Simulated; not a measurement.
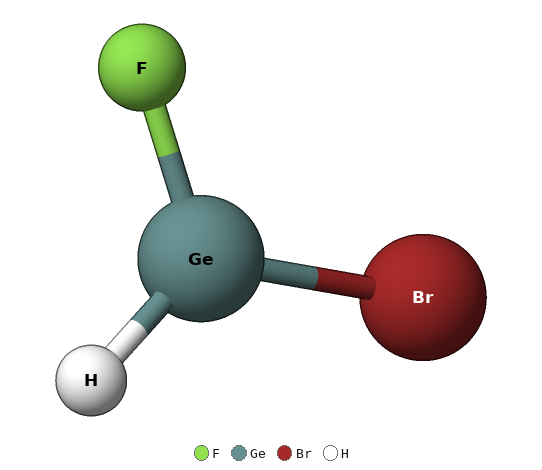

Charge +1, singlet. The computed structure is the end point of a PBE0-D4/def2-TZVP optimisation. No frequency run is at hand to confirm it as a minimum. Properties computed with RKS PBE0-D4/def2-TZVPP.

What does the calculation give?

The species is BrFGeH⁺.
- HOMO energy (Kohn–Sham orbital): −15.37 eV
- LUMO energy (Kohn–Sham orbital): −9.14 eV
- HOMO–LUMO gap: 6.23 eV

Cost: the PBE0-D4/def2-TZVPP run behind this (4 atoms in its input) took 3.2 s (wall time) on 2 threads of Arm Neoverse V1. The host was shared, so the time is rough. The program was a development build.
